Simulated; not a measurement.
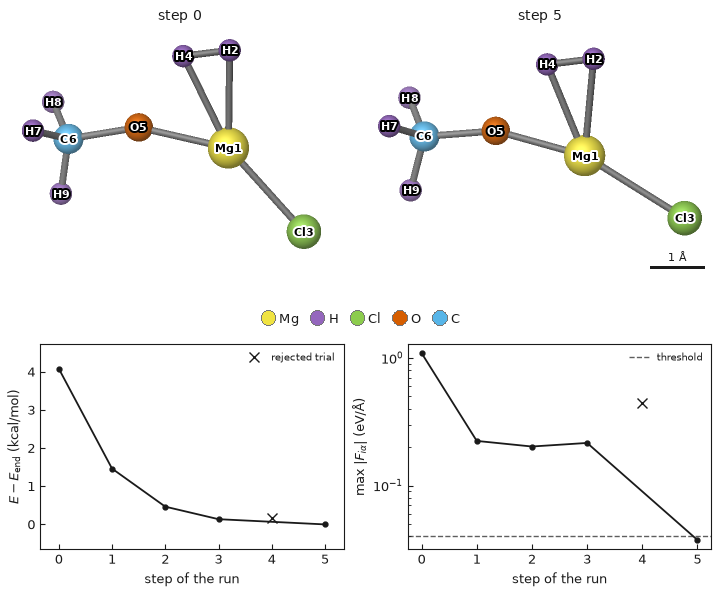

First and last geometry of a constrained relaxation of CH₅ClMgO, with the history of the run. Style: ball-and-stick. Shown at a tilt.

The reaction that was planned forms Mg1–O5, H2–H4 and breaks Mg1–H2, H4–O5 (atoms numbered from 1 in input order).

These are results of an electronic-structure code, RKS PBE0-D4/def2-SVP, not measurements. (held fixed: the distance between atoms 1 (Mg) and 5 (O), the distance between atoms 2 (H) and 4 (H), the distance between atoms 1 (Mg) and 2 (H), the distance between atoms 4 (H) and 5 (O), counting from 1; force threshold 0.04 eV/Å; at most 150 steps)

Read the history and describe the run.

It converged. After 4 accepted moves (5 points after the start) the energy has fallen by 4.08 kcal/mol. The largest force component left free by the constraints goes from 1.1 to 0.037 eV/Å. The line search rejected the trial step at point 4 of the run, counted from 0. The atom that moves furthest after the best rigid fit is Cl3 (0.49 Å). By element the largest moves are Cl 0.49 Å, H 0.20 Å, Mg 0.17 Å, O 0.09 Å, C 0.09 Å. Near-neighbour distances that change, for instance: Mg1–Cl3 2.115 → 2.208 Å, Mg1–H4 1.944 → 1.881 Å, C6–H7 1.097 → 1.107 Å. Among the angles between lasting bonds that change: H2–Mg1–Cl3 136.2° → 114.7°, Cl3–Mg1–H4 163.3° → 142.3°, Cl3–Mg1–O5 142.6° → 162.5°.

```json
{"step": "0", "E − E(0), kcal/mol": "0.00", "largest force component, eV/Å": "1.0912", "note": ""}
{"step": "1", "E − E(0), kcal/mol": "-2.62", "largest force component, eV/Å": "0.2237", "note": ""}
{"step": "2", "E − E(0), kcal/mol": "-3.62", "largest force component, eV/Å": "0.2022", "note": ""}
{"step": "3", "E − E(0), kcal/mol": "-3.95", "largest force component, eV/Å": "0.2157", "note": ""}
{"step": "4", "E − E(0), kcal/mol": "-3.90", "largest force component, eV/Å": "0.4404", "note": "rejected"}
{"step": "5", "E − E(0), kcal/mol": "-4.08", "largest force component, eV/Å": "0.0374", "note": ""}
```

Time and hardware: the PBE0-D4/def2-SVP run behind this (9 atoms in its input) took 7.5 s on 4 threads of Arm Neoverse V2. Launch command: `dft run in.yaml --threads 4 --pin off --events-out ev --progress --plain --max-ram 9574MiB`. The host was shared, so the time is rough. The program was a development build.
